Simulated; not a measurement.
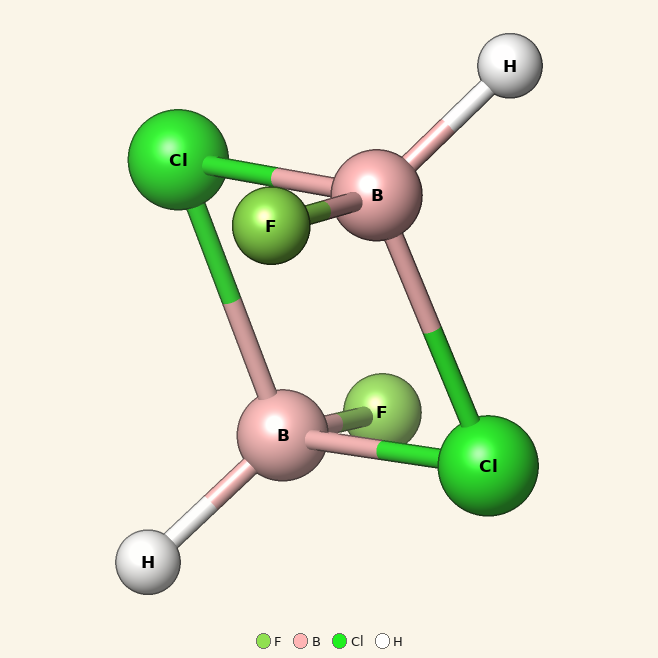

The picture shows the input geometry.

Input:

```yaml
crystal:
  periodic: [false, false, false]
  atoms:
    - {symbol: F, position_ang: [1.123224, -1.331226, 1.505616]}
    - {symbol: B, position_ang: [1.137758, -0.310691, 0.659731]}
    - {symbol: Cl, position_ang: [0.394776, -0.873039, -1.090625]}
    - {symbol: B, position_ang: [-1.137392, 0.309811, -0.658853]}
    - {symbol: F, position_ang: [-1.186876, 1.318300, -1.517254]}
    - {symbol: Cl, position_ang: [-0.363018, 0.921508, 1.061412]}
    - {symbol: H, position_ang: [2.122334, 0.328240, 0.473604]}
    - {symbol: H, position_ang: [-2.090806, -0.362903, -0.433630]}
basis:
  gaussian: {orbitals: def2-SVP}
hamiltonian: {xc: {name: revPBE}}
md: {timestep: 2 fs, n_steps: 20, ensemble: nvt_langevin, temperature: 1000, initial_velocities: maxwell_boltzmann, friction: 0.01, seed: 283}
```

It was started with:

```sh
dft run in.yaml --threads 4 --pin off --events-out ev --progress --plain --max-ram 10444MiB
```

Output (its end):

```
mean field -31848.16067305 eV, -1170.3983172760 hartree, gradient 1.1e-5 eV, S^2 0.000000; 0 other end points of the search recorded, 0 dependent functions left out
the calculation of the forces begins
reference -31848.16071287 eV, -1170.3983187394 hartree; 32, 32 occupied and 70, 70 virtual orbitals, 1110 factors
md step    19: t =    38.00 fs  T =   848.5 K  F+E_penalty+E_count = -31848.16067305 eV  E_kin = 0.877411 eV  (28 SCF iters)
these checks for a lower state are left out or cut short: starts, cluster_reference, orbital_swaps, neighbouring_geometries, increment
1110 factors; their error is unknown
mean field -31848.01595848 eV, -1170.3929991135 hartree, gradient 9.8e-6 eV, S^2 0.000000; 0 other end points of the search recorded, 0 dependent functions left out
the calculation of the forces begins
reference -31848.01599870 eV, -1170.3930005915 hartree; 32, 32 occupied and 70, 70 virtual orbitals, 1110 factors
1110 factors; their error is unknown
mean field -31848.01595848 eV, -1170.3929991135 hartree, gradient 9.8e-6 eV, S^2 0.000000; 1 other end points of the search recorded, 0 dependent functions left out
the calculation of the forces begins
reference -31848.01599870 eV, -1170.3930005915 hartree; 32, 32 occupied and 70, 70 virtual orbitals, 1110 factors
md step    20: t =    40.00 fs  T =   810.2 K  F+E_penalty+E_count = -31848.01595848 eV  E_kin = 0.837798 eV  (27 SCF iters)
Total energy: -31848.01599870 eV, -1170.3930005915 hartree
Atom 0 at     1.059240    -1.550297     1.589236 Å, force     0.596211    -0.182410     0.339188 eV/Å
Atom 1 at     1.324991    -0.601593     0.721666 Å, force    -1.232288     1.086914    -0.767407 eV/Å
Atom 2 at     0.420766    -1.080594    -1.003149 Å, force     0.235215     0.705895     0.548878 eV/Å
Atom 3 at    -1.273547     0.544385    -0.600763 Å, force    -0.921121     0.370881     0.742958 eV/Å
Atom 4 at    -1.283141     1.467602    -1.572478 Å, force     0.889185    -0.375021     0.570209 eV/Å
Atom 5 at    -0.339894     1.043875     1.183886 Å, force    -0.922372    -0.269057    -1.470338 eV/Å
Atom 6 at     2.098662     0.367059     0.769545 Å, force     0.093561    -1.212313    -0.214705 eV/Å
Atom 7 at    -2.392474    -0.030954    -0.486459 Å, force     1.261608    -0.124890     0.251216 eV/Å
Dipole moment:     0.164049    -0.094027    -0.014031 e Å
```

The run converged.

A run of the calculation behind this (8 atoms in its input) took 32 s of wall time on 4 threads of Arm Neoverse N1. The host was shared with other jobs. The program was a development build.
